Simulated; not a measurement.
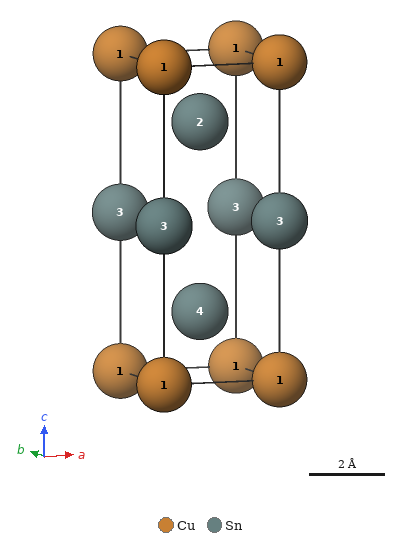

The structure as given in the input (spheres-only view of the cell of the calculation, seen slightly off an axis; atoms are numbered from 1 in the order of the input).

**Single-point calculation, with input and output: CuSn3**

System: CuSn3 (P4/mmm, 4 atoms in the cell).
Method: DFT, PBE, plane waves, PAW, Ueff = 3 eV on Cu d, no spin polarisation.

The structure was made by a generator, so it may or may not be a known phase. Figures and captions count atoms from 1; the log counts them from 0 in places.

The program's output
```
Warning: output.stress: scf.convergence.dr2_threshold = 1e-9 eV is looser than the 4e-10 eV advised for a printed stress (1e-10 eV for each atom of the cell: 4). What an SCF threshold leaves in a stress goes as its square root, and in the free energy as the threshold itself, and one threshold admits the most on a small cell: of the crystals measured, under no hybrid functional and no lock of the moments, on runs that ended without the residual-converged pass, on stresses that held no estimate of that error, the worst erred by over 100 MPa in a component at 1e-7 eV an atom and by under 5 at 1e-10. Set scf.convergence.dr2_threshold to 4e-10 eV or tighter. The threshold is an SCF's pass mark: one that does not reach it within its budget of iterations ends unconverged, or closes short of it on a stop that the run arms, and scf.convergence.dr2_threshold's page says what that costs each kind of run
Cu: projections on atomic orbitals take those of the free atom [Ne] 3s2 3p6 3d10 4s1, of charge +0.00 (hamiltonian.pseudopotentials.projection_atoms); the dataset's partial waves leave at most 2.0e-6 of an orbital's norm unspanned inside its sphere
Sn: projections on atomic orbitals take those of the free atom [Kr] 4d10 5s2 5p2, of charge +0.00 (hamiltonian.pseudopotentials.projection_atoms); the dataset's partial waves leave at most 5.0e-6 of an orbital's norm unspanned inside its sphere
Engine: dft, x86_64-unknown-linux-gnu
Pseudopotentials: kind: paw
Pseudopotential: Cu, paw, valence charge 19, recommended cutoff 420 eV (normal), Cu.paw
Pseudopotential: Sn, paw, valence charge 14, recommended cutoff 420 eV (normal), Sn.paw
Functional definition: PBE
  parameter kappa = 0.804
  parameter beta = 0.06672455060314922
  exchange = pbe_x(kappa = kappa, mu = beta*pi^2/3)
  correlation = pbe_c(beta = beta)
Crystal: 4 atoms, lattice volume = 93.691 Å³
Basis set: ecut = 420 eV, 1869 PW (Γ), exchange–correlation on 48×48×120 points (8 copies of the dense FFT grid, shifted against one another)
Bands: 37, of which v1, the nominal top of the filled ones, is band 31 counted from 1 (30 counted from 0)
Symmetry: 16 space group operations
Space group: P4/mmm (ITA 123), of the structure as read, at distance tolerance 4.5e-5 Å
k-points: 144 of 1176
Non-local potential: Cu, projectors of the file, l = 0: 3, l = 1: 2, l = 2: 3, l = 3: 1
Non-local potential: Sn, projectors of the file, l = 0: 2, l = 1: 2, l = 2: 2, l = 3: 2
PAW form: soft (Blöchl's): semilocal exchange-correlation on the pseudo side does not see the compensation charge
PAW one-centre angular grid: Cu, 590 points (default); XC on 64 Gauss nodes
PAW one-centre angular grid: Sn, 590 points (default); XC on 64 Gauss nodes
Initial density: superposition of atomic densities (chi_scale 0.1, normalization cell, long waves of neutral atoms under a Hubbard term (reshape's long-wave potential 0.06 eV rms, cloud 2.71 Å wide))
Initial wavefunctions: pseudopotential atomic-orbital guess
Functional: x = pbe(κ = 0.804, μ = 0.2195149727645171), c = pbe(β = 0.06672455060314922)
SCF iter   1: F=—  HF=-24697.440329 eV  |F-HF|=—  |Δ(HF+E_count)|=         —  Δρ=5.72e-2  dr2=2.19e0  ethr=3.10e-3  ⟨swp⟩=6.7  Hψ=21671  notcnv=0  defer=1
preconditioner: auto → Kerker (q_TF=auto, 2.540 Å⁻¹)  [metal: Δε(μ)=0.007 eV  Ē_g=16.891 eV  σ=0.100 eV  W_gap=0.04  n_scr=26 (ndim 8)  ℏωp=27.9 eV  f_vac=0.000  D(μ)=1.96/eV (n_scr^D=8)]
SCF iter   2: F=—  HF=-24697.383747 eV  |F-HF|=—  |Δ(HF+E_count)|=   5.66e-2  Δρ=3.55e-2  dr2=8.96e-1  ethr=3.10e-3  ⟨swp⟩=2.0  Hψ=11602  notcnv=0  defer=200
SCF iter   3: F=—  HF=-24697.116511 eV  |F-HF|=—  |Δ(HF+E_count)|=   2.67e-1  Δρ=1.27e-2  dr2=2.00e-1  ethr=1.47e-3  ⟨swp⟩=2.4  Hψ=11550  notcnv=0  defer=205
SCF iter   4: F=—  HF=-24697.074138 eV  |F-HF|=—  |Δ(HF+E_count)|=   4.24e-2  Δρ=4.00e-3  dr2=3.89e-2  ethr=3.28e-4  ⟨swp⟩=1.9  Hψ=7112  notcnv=0  defer=203
SCF iter   5: F=—  HF=-24697.071082 eV  |F-HF|=—  |Δ(HF+E_count)|=   3.06e-3  Δρ=2.74e-3  dr2=8.83e-3  ethr=6.37e-5  ⟨swp⟩=2.0  Hψ=6443  notcnv=0  defer=200
SCF iter   6: F=—  HF=-24697.069827 eV  |F-HF|=—  |Δ(HF+E_count)|=   1.25e-3  Δρ=2.41e-4  dr2=1.99e-4  ethr=1.45e-5  ⟨swp⟩=2.0  Hψ=6111  notcnv=0  defer=200
SCF iter   7: F=—  HF=-24697.069891 eV  |F-HF|=—  |Δ(HF+E_count)|=   6.45e-5  Δρ=1.45e-4  dr2=3.03e-5  ethr=3.27e-7  ⟨swp⟩=2.0  Hψ=6485  notcnv=0  defer=200
SCF iter   8: F=—  HF=-24697.069887 eV  |F-HF|=—  |Δ(HF+E_count)|=   4.50e-6  Δρ=3.00e-5  dr2=1.74e-6  ethr=4.97e-8  ⟨swp⟩=2.5  Hψ=7761  notcnv=0  defer=200
SCF iter   9: F=—  HF=-24697.069888 eV  |F-HF|=—  |Δ(HF+E_count)|=   1.45e-6  Δρ=2.60e-5  dr2=7.27e-7  ethr=2.86e-9  ⟨swp⟩=2.9  Hψ=8914  notcnv=0  defer=200
SCF iter  10: F=—  HF=-24697.069888 eV  |F-HF|=—  |Δ(HF+E_count)|=   9.83e-8  Δρ=2.58e-6  dr2=9.44e-9  ethr=1.19e-9  ⟨swp⟩=2.0  Hψ=6271  notcnv=0  defer=202
SCF iter  11: F=—  HF=-24697.069888 eV  |F-HF|=—  |Δ(HF+E_count)|=  4.37e-11  Δρ=1.03e-6  dr2=1.13e-9  ethr=1.55e-11  ⟨swp⟩=2.0  Hψ=8930  notcnv=0  defer=202
SCF iter  12: F=-24697.069888 eV  HF=-24697.069888 eV  |F-HF|=2.84e-10  |Δ(HF+E_count)|=  6.91e-11  Δρ=5.29e-7  dr2=2.65e-10  ethr=1.64e-12  ⟨swp⟩=9.4  Hψ=20701  notcnv=0
SCF 1 converged in 12 iterations: F = -24697.069888 eV  dr2 = 2.65e-10
  greatest PAW one-centre occupation: 1.000 electrons in one spin orbital (limit 2), on the Cu atom at site 0 (counted from 0), in its partial waves of l = 0
```

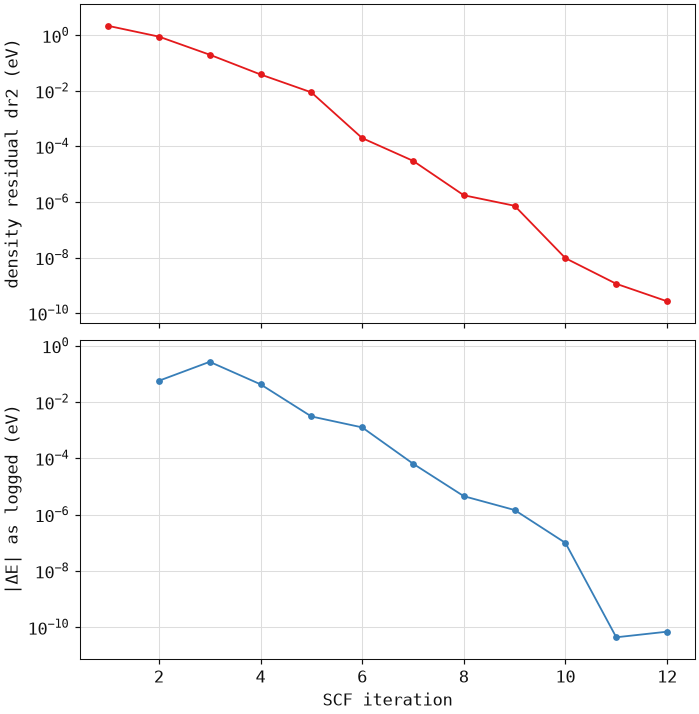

Convergence of the self-consistent field: density residual dr2 and size of the energy change against the SCF iteration. The residual falls at every step.

```
SCF converged after 12 iterations
Free energy (F): -24697.069888 eV
Harris-Foulkes:  -24697.069888 eV  (|F-HF|=2.84e-10)
Internal energy: -24697.061176 eV  (E = F + TS)
E sigma→0 (E₀):  -24697.065532 eV
Entropy (-TS):   -0.008712 eV (-2.178 meV/atom)
Fermi energy:    11.637121 eV
--- Per-component energies (eV) ---
  E_band       = -679.046002
  E_kinetic    = 858.546525
  E_local      = -8508.218159  (includes V_loc(G=0)·N_el)
  E_nonlocal   = 300.588767
  E_hartree    = 4306.514913
  E_xc         = -1236.892894
  E_vxc        = -402.758622  (∫ρ·V_xc dr)
  E_hubbard    = 0.273480  (on-site DFT+U / exact-exchange correction)
  E_vhub       = -14.173111  (the Hubbard potential's part of the band-sum identity)
  E_paw        = -14075.853262  (= ΣΔE_a)
  E_vpaw       = -1526.062734  (= ΣTr[D̂ρ^β])
  E_aug_tail   = 0.000308  (compensation charges beyond the density's cutoff)
  E_ewald      = -6342.020853
  E_smearing   = -0.008712  (= −TS)
  E_closure    = 0.000000  (closes the sum)
  Σ components = -24697.069888   (vs F -24697.069888, Δ=0.00e0)
--- Forces (eV/Å), atoms counted from 1 ---
  atom   1  Cu    -0.00000000    -0.00000000     0.00000000
  atom   2  Sn     0.00000000     0.00000000    -0.06564000
  atom   3  Sn     0.00000000     0.00000000     0.00000000
  atom   4  Sn     0.00000000     0.00000000     0.06564000
  max |Σ_I F_I| component: 3.75e-30 eV/Å
--- Stress (GPa, compression-positive) ---
        0.261907       0.000000       0.000000
        0.000000       0.261907       0.000000
        0.000000       0.000000       0.404331
  P = ⅓ Tr σ = 0.3094 GPa (3.094 kbar)
--- Band table (eV; the first three rows and the last of 144) ---
  k-point 0: bands = ["-100.6394", "-58.0396", "-58.0336", "-58.0336", "-10.0439", "-9.9943", "-9.9893", "-9.9875", "-9.9263", "-9.9157", "-9.9157", "-9.8769", "-9.8492", "-9.8412", "-9.8412", "-9.8059", "-9.8030", "-9.8006", "-9.8006", "0.6190", "2.4791", "2.9562", "7.2142", "7.2259", "7.6778", "7.6778", "7.8778", "9.4400", "10.0423", "14.2976", "14.2976", "16.5771", "16.5771", "16.7921", "16.7921", "17.1938", "17.9097"]
  k-point 1: bands = ["-100.6394", "-58.0396", "-58.0336", "-58.0336", "-10.0437", "-9.9959", "-9.9879", "-9.9863", "-9.9287", "-9.9167", "-9.9167", "-9.8757", "-9.8492", "-9.8380", "-9.8380", "-9.8067", "-9.8028", "-9.8028", "-9.8022", "0.6774", "2.0487", "3.4728", "7.1022", "7.2142", "7.6777", "7.6777", "7.8778", "8.6329", "11.0844", "14.3687", "14.3687", "16.0008", "16.0008", "16.6922", "17.4146", "17.4146", "17.9653"]
  k-point 2: bands = ["-100.6394", "-58.0396", "-58.0336", "-58.0336", "-10.0433", "-9.9981", "-9.9861", "-9.9837", "-9.9334", "-9.9186", "-9.9186", "-9.8736", "-9.8490", "-9.8303", "-9.8303", "-9.8086", "-9.8086", "-9.8078", "-9.8012", "0.8523", "1.5463", "4.1862", "6.6429", "7.2142", "7.6774", "7.6774", "7.8778", "8.0699", "12.4583", "14.5780", "14.5780", "15.4215", "15.4215", "15.5814", "18.0673", "18.0673", "18.1277"]
  k-point 143: bands = ["-100.6393", "-58.0393", "-58.0354", "-58.0354", "-9.9974", "-9.9974", "-9.9693", "-9.9543", "-9.9329", "-9.8773", "-9.8773", "-9.8551", "-9.8469", "-9.8469", "-9.8410", "-9.7743", "-9.7676", "-9.7325", "-9.7315", "5.3989", "6.9888", "6.9888", "7.2212", "7.6076", "7.6716", "8.0553", "8.7177", "8.8105", "8.8105", "9.2437", "9.2437", "11.4917", "12.6088", "12.6088", "12.9891", "13.7147", "13.7230"]
Occupation matrices written to [file]
```

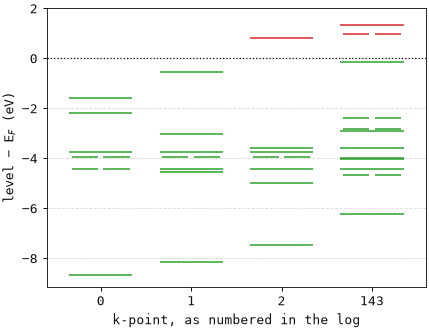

Kohn–Sham levels near the Fermi level (dotted) at the few k-points that the log prints; levels within 0.02 eV of each other stand side by side. The system is metallic on the full mesh.

This output came from the following input.

Input
```yaml
crystal:
  lattice:
    - [3.3069560814, 0.0, 0.0]
    - [0.0, 3.3069560814, 0.0]
    - [0.0, 0.0, 8.5672837857]
  atoms:
    - { symbol: Cu, position: [0.0, 0.0, 0.0] }
    - { symbol: Sn, position: [0.5, 0.5, 0.7987067103] }
    - { symbol: Sn, position: [0.0, 0.0, 0.5] }
    - { symbol: Sn, position: [0.5, 0.5, 0.2012932897] }
basis:
  ecutwfc: 420
kpoints:
  mp_grid: { grid: [14, 14, 6] }
hamiltonian:
  xc: pbe
  hubbard: { sites: [{ species: Cu, l: d, u_eff: 3.0 }], double_counting: fll }
scf:
  occupations: { method: gaussian, width: 0.1 }
  convergence: { dr2_threshold: 1.0e-09 }
output:
  forces: true
  eigenvalues: true
  stress: true
```

Launched with:
```bash
dft run input.yaml --threads 1 --pin off --max-ram 2560MiB --backend cpu --events-out ev --progress --plain --runs-dir out
```

Results in brief

```tsv
quantity	value
outcome	converged
space group (tolerance 0.01 Å)	P4/mmm (123)
electrons treated	61
free energy	−24697.0699 eV
Fermi energy	11.637 eV
gap on the k-point mesh	none (metallic)
pressure	0.31 GPa
largest force (length of the vector)	0.066 eV/Å
hardware	1 thread of Intel Xeon @ 2.70GHz, 189 GiB of memory available, shared host
wall time	42 s
peak memory	0.94 GiB
```

Settings chosen away from the usual ones: hamiltonian.hubbard set to {"sites": [{"species": "Cu", "l": "d", "u_eff": 3.0}], "double_counting": "fll"}; scf.convergence.dr2_threshold set to 1e-09. Warnings of the run: the SCF threshold is looser than advised for the printed stress.
